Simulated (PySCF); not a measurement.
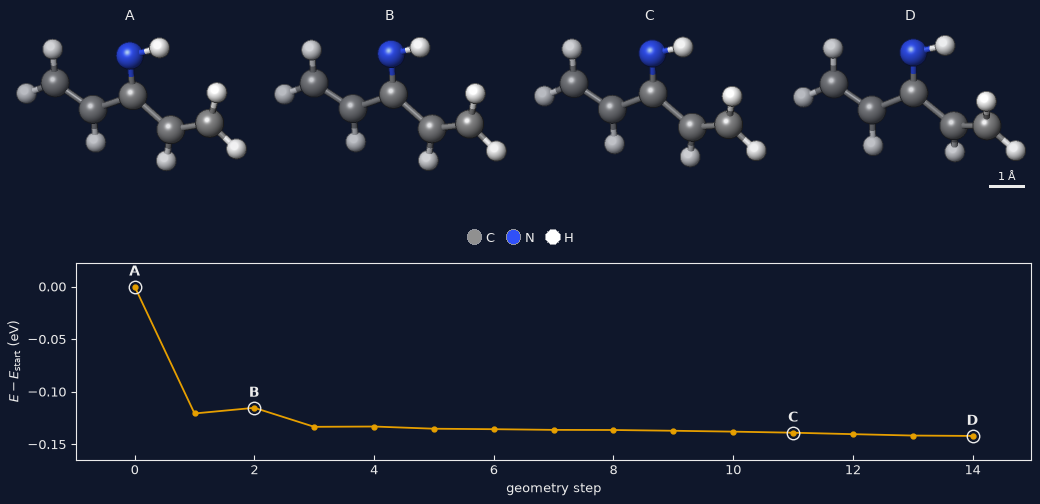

Frames of a relaxation of C$_{5}$H$_{7}$N, marked on the history of the run. Style: ball-and-stick. Shown at a tilt.

The start comes from GFN2-xTB. Its atoms were then displaced at random by about 0.01 Å.

Level of theory: PBE0-D3(BJ)/def2-SVP geometry optimisation, gas phase in PySCF 2.14.0, density-fitted response routines. 

### What happens along the run?

The energy falls by 0.142 eV in 14 geometry steps. The largest move after the best rigid fit is that of an H atom, 0.53 Å. Largest moves by element: H 0.53 Å, C 0.19 Å, N 0.17 Å. Some distances before and after: C–H 1.060 → 1.092 Å, H–N 1.051 → 1.024 Å, C–C 1.465 → 1.486 Å, C–H 1.083 → 1.095 Å. Bond angles that change, for instance: N–C–C 129.0° → 125.0°, C–C–N 115.7° → 119.6°, C–C–H 124.2° → 121.7°. Among other motions, groups turn about C–C by about 25°. Cost: 38 s on 1 thread of AMD EPYC 9R45 96-Core Processor (shared host). From step 0 to 2: the N atom moves most (0.11 Å), energy −0.115 eV. From step 2 to 11: an H atom moves most (0.18 Å), energy −0.024 eV. From step 11 to 14: H atoms move most (0.27 Å), energy −0.003 eV.

```json
{"step": "0", "E − E(0), eV": "0.0000"}
{"step": "1", "E − E(0), eV": "-0.1206"}
{"step": "2", "E − E(0), eV": "-0.1153"}
{"step": "3", "E − E(0), eV": "-0.1334"}
{"step": "4", "E − E(0), eV": "-0.1331"}
{"step": "5", "E − E(0), eV": "-0.1352"}
{"step": "6", "E − E(0), eV": "-0.1356"}
{"step": "7", "E − E(0), eV": "-0.1363"}
{"step": "8", "E − E(0), eV": "-0.1364"}
{"step": "9", "E − E(0), eV": "-0.1371"}
{"step": "10", "E − E(0), eV": "-0.1379"}
{"step": "11", "E − E(0), eV": "-0.1390"}
{"step": "12", "E − E(0), eV": "-0.1403"}
{"step": "13", "E − E(0), eV": "-0.1417"}
{"step": "14", "E − E(0), eV": "-0.1420"}
```
